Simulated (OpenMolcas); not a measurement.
## Multiconfigurational calculation, with input and output: Ce³⁺ complex

Ce³⁺ with 2 ligands (O; linear, 2.21 Å), neutralised by 2 outer point charges of +0.5 e, whose field is part of the energies. Computed at this level: state-averaged SS-CASPT2, IPEA shift 0.25, imaginary shift 0.1 hartree, closed shells 5s 5p of the metal and the valence shells of the ligands correlated, active space 1 electron in the shell 4f, basis ANO-RCC-VDZP on the metal and ANO-RCC-VDZP on the ligands, DKH2 scalar Hamiltonian, spin-orbit coupling by RASSI with atomic mean-field integrals (OpenMolcas).

## Log (extracts)
```
--- CASPT2 ---
Orbital specifications:
      -----------------------

      Symmetry species                           1   2
                                                ag  au
      Frozen orbitals                           15  10
      Inactive orbitals                          5   7
      Active orbitals                            0   7
      Secondary orbitals                        30  22
      Deleted orbitals                           0   0
      Number of basis functions                 50  46
Type of calculation                        SS-CASPT2
      Fock operator                              state-specific
      IPEA shift                                 0.25
      Real shift                                 0.00
      Imaginary shift                            0.10
      The input orbitals will be transformed to quasi-canonical
Reference energy:       -9003.4209099782
      E2 (Non-variational):      -0.7259923135
      Shift correction:          -0.0013424950
      E2 (Variational):          -0.7273348085
      Total energy:           -9004.1482447867
      Residual norm:              0.0000003928
      Reference weight:           0.78333
      Contributions to the CASPT2 correlation energy
      Active & Virtual Only:          0.0000000001
      One Inactive Excited:          -0.0313426816
      Two Inactive Excited:          -0.6946496320
Reference energy:       -9003.4209099782
      E2 (Non-variational):      -0.7259923135
      Shift correction:          -0.0013424950
      E2 (Variational):          -0.7273348085
      Total energy:           -9004.1482447867
      Residual norm:              0.0000003928
      Reference weight:           0.78333
      Contributions to the CASPT2 correlation energy
      Active & Virtual Only:          0.0000000001
      One Inactive Excited:          -0.0313426816
      Two Inactive Excited:          -0.6946496320
::    CASPT2 Root  1     Total energy:  -9004.14824479
::    CASPT2 Root  2     Total energy:  -9004.14824479
::    CASPT2 Root  3     Total energy:  -9004.14040297
::    CASPT2 Root  4     Total energy:  -9004.14040589
::    CASPT2 Root  5     Total energy:  -9004.12862954
::    CASPT2 Root  6     Total energy:  -9004.12862966
::    CASPT2 Root  7     Total energy:  -9004.11540585
```

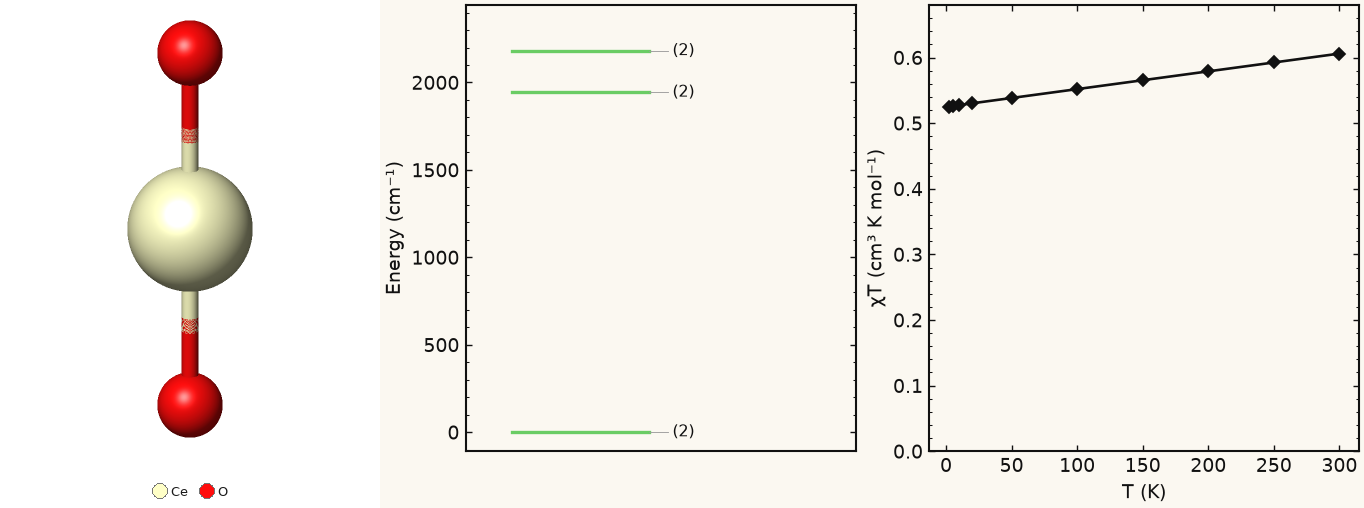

*Ce³⁺ (4f) with 2 ligands, O²⁻, at 2.21 Å (arrangement: linear, D∞h), neutralised by outer point charges of +0.5 e, and its levels and susceptibility. Labels give the representation in O, Td, D4 or D3 as the site allows (double group for half-integer spin) where it could be assigned and, in brackets, the degeneracy; spin-free states, where drawn, share the zero of the spin-orbit levels. Powder susceptibility by Van Vleck's formula.*

The ground level is a Kramers doublet, 100 % from states of spin multiplicity 2. Its principal g values are 0.00, 0.00 and 4.10, easy-axis. The next level lies at 1,940 cm⁻¹. χT is 0.525 cm³ K mol⁻¹ at 2 K and 0.606 at 300 K, an effective moment of 2.20 μB.

## Input file
```
&GATEWAY
Coord
3

Ce 0.0 0.0 0.0
O 0.000000 0.000000 2.210000
O 0.000000 0.000000 -2.210000
Basis=Ce.ANO-RCC-VDZP,O.ANO-RCC-VDZP
Group=XYZ
NoMove
AngMom=0.0 0.0 0.0
AMFI
RICD
XField
1 Angstrom 0
0.000000 0.000000 4.610000 0.500000
&SEWARD
&RASSCF
FileOrb=start.orb
Symmetry=2
Spin=2
nActEl=1 0 0
Inactive=20 17
Ras2=0 7
CIRoot=7 7 1
SDav=7
CIMx=300
Iter=150 100
PrWF=0.3
OrbListing=Nothing
MaxOrb=0
LevShft=1.0
>>> COPY $Project.JobIph JOB001
&RASSI
NrOfJobIphs=1 7
1 2 3 4 5 6 7
IphNames
JOB001
EJob
SpinOrbit
DIPRint=1.0
SOCoupling=1000.0
Subsets=2
Property=9
'ANGMOM' 1 'ANGMOM' 2 'ANGMOM' 3 'MLTPL  1' 1 'MLTPL  1' 2 'MLTPL  1' 3
'AMFI' 1 'AMFI' 2 'AMFI' 3
SOProperty=3
'ANGMOM' 1 'ANGMOM' 2 'ANGMOM' 3
>>> COPY JOB001 $Project.JobIph
&CASPT2
Multistate=7 1 2 3 4 5 6 7
NoMult
Frozen=15 10
IPEA=0.25
Imaginary=0.1
MaxIter=60
WThr=0.0 0.3 0.05
PrWF=0.5
NoMix
```

The file start.orb holds starting orbitals from an earlier step. A driver script formed the levels outside the program, from RASSI's spin-orbit matrix and the CASPT2 energies (for multi-state variants, the effective Hamiltonian), averaged over the components of each term or state. The log and the time are those of the CASPT2 step.

Run as:
```bash
OMP_NUM_THREADS=1 MOLCAS_MEM=2457 MOLCAS_PROJECT=a pymolcas a.inp > a.log  # once for each step of the input, in one work folder
```

## Key numbers

```tsv
quantity	value
outcome	converged
energy of the lowest spin-free term	−9004.14824 hartree
energy of the lowest spin-orbit level	−9004.15364 hartree
CASPT2 correlation energy	−0.7273 hartree
largest spread among components of a term	0.6 cm⁻¹
lowest reference weight	0.783
hardware	1 thread of Arm Neoverse V1, 24 GiB of memory available, shared host
wall time	5.1 s
peak memory	0.6 GiB
```

## Remarks

Caveats: bare point charges leave oxide and sulfide ligands too diffuse, field too small; distances are set from ionic radii, not optimised.
